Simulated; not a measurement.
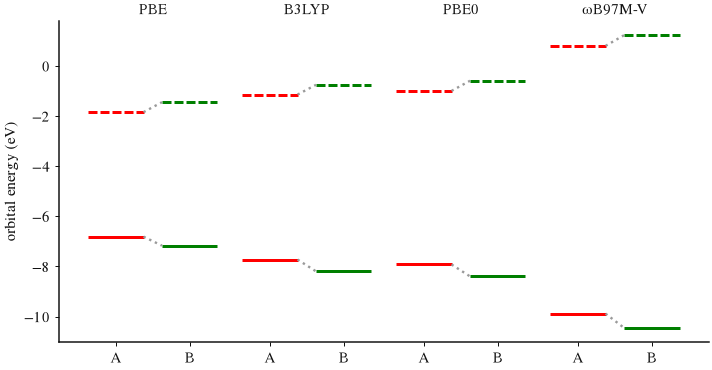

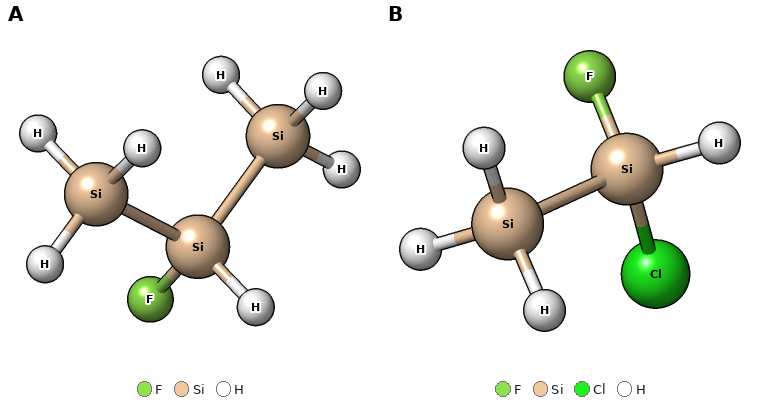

One change: A, Si₃H₇F (SMILES F[SiH]([SiH3])[SiH3]), becomes B, Si₂H₄ClF (SMILES F[Si@@H]([SiH3])Cl). SiH₃ on Si is replaced by Cl. HOMO (solid) and LUMO (dashed) computed in def2-TZVPP at PBE0-D4/def2-TZVP geometries, both minima by their frequencies, gas phase. Empty levels above zero depend strongly on the basis.

What does the change do to HOMO and LUMO?

PBE: the HOMO falls by 0.36 eV, the LUMO rises by 0.40 eV, and the separation goes from 4.97 to 5.72 eV. B3LYP: the HOMO falls by 0.47 eV, the LUMO rises by 0.39 eV, and the separation goes from 6.58 to 7.44 eV. PBE0: the HOMO falls by 0.48 eV, the LUMO rises by 0.40 eV, and the separation goes from 6.92 to 7.81 eV. ωB97M-V: the HOMO falls by 0.57 eV, the LUMO rises by 0.43 eV, and the separation goes from 10.68 to 11.68 eV.

Do the functionals agree on the effect?

They agree on the direction for both levels; the HOMO shift lies between −0.57 and −0.36 eV and the LUMO shift between 0.39 and 0.43 eV, while the separations themselves differ by up to 6.0 eV between functionals.
